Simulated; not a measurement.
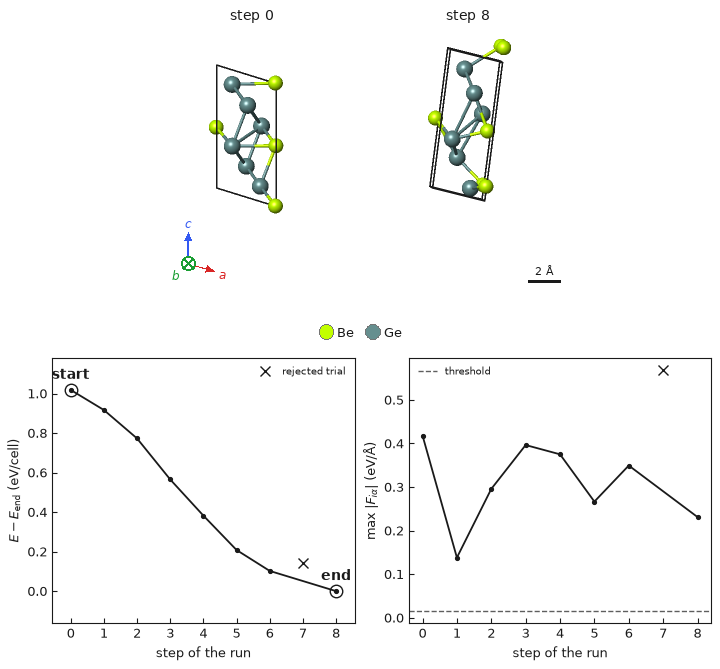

First and last geometry of a relaxation of crystalline BeGe3 (built on the BiF3 (D0_3)_225 type) (coarse preliminary run), with the history of the run. A ball-and-stick model of the cell of the calculation, reduced to other axes, seen along the b axis. Lengths and directions refer to the drawn axes.

The calculation used DFT PBE, scalar-relativistic, plane waves, PAW. Settings: plane-wave cutoff 420 eV; k-point mesh 6 × 6 × 6; occupations gaussian; smearing width 0.1 eV; no spin polarisation; cell and atoms relaxed; force threshold 0.015 eV/Å; at most 120 steps.

Read the history and describe the run.

The run was cut off at its time limit before the relaxation converged, so the last structure is only a point on the way. After 7 accepted moves (8 points after the start) the energy has fallen by 1.018 eV per cell of the calculation. The largest force component goes from 0.42 to 0.23 eV/Å. Pressure: 1.06 GPa at the start and −0.15 GPa at the end. The line search rejected the trial step at point 7 of the run. The atom that moves furthest relative to the cell is a Be atom (0.92 Å along [0 1 3]). By element the largest moves are Be 0.92 Å, Ge 0.58 Å. The volume changes by +2.9 %, with a 4.526 → 4.200 Å (−7.2 %), b 4.564 → 4.761 Å (+4.3 %), c 7.762 → 8.821 Å (+13.6 %), α 91.2° → 89.1°, β 104.3° → 95.4°, γ 119.4° → 128.5°. Some distances before and after: Be–Ge 2.740 → 3.799 Å, Ge–Ge 2.701 → 3.440 Å, Be–Ge 3.112 → 2.415 Å, Ge–Ge 2.749 → 3.354 Å. Among the angles between lasting bonds that change: Ge–Ge–Ge 72.2° → 96.3°, Ge–Ge–Ge 108.5° → 132.2°, Ge–Ge–Ge 109.2° → 90.0°. The space group stays P1 (No. 1).

| step | E − E(0), meV/atom | largest force component, eV/Å | pressure, GPa | volume, Å³/atom | note |
| --- | --- | --- | --- | --- | --- |
| 0 | 0.00 | 0.4181 | 1.06 | 16.679 |  |
| 1 | -12.70 | 0.1381 | -0.19 | 16.906 |  |
| 2 | -30.68 | 0.2957 | -0.07 | 16.970 |  |
| 3 | -56.65 | 0.3964 | 0.85 | 16.984 |  |
| 4 | -79.51 | 0.3751 | 1.03 | 17.125 |  |
| 5 | -101.26 | 0.2666 | -0.04 | 17.288 |  |
| 6 | -114.50 | 0.3494 | -0.25 | 17.244 |  |
| 7 | -109.41 | 0.5690 | 0.49 | 17.170 | rejected |
| 8 | -127.28 | 0.2312 | -0.15 | 17.165 |  |

Time and hardware: the PBE cell relaxation behind this (8 atoms in its input) was stopped at its time limit after 15 min of wall time on one thread of Intel Xeon Platinum 8259CL (Skylake/Cascade Lake), with a peak memory of 0.82 GiB. The command was `dft run input.yaml --threads 1 --pin off --max-ram 2560MiB --backend cpu --events-out ev --progress --plain --runs-dir out`. The host was shared, and the program was a development build.
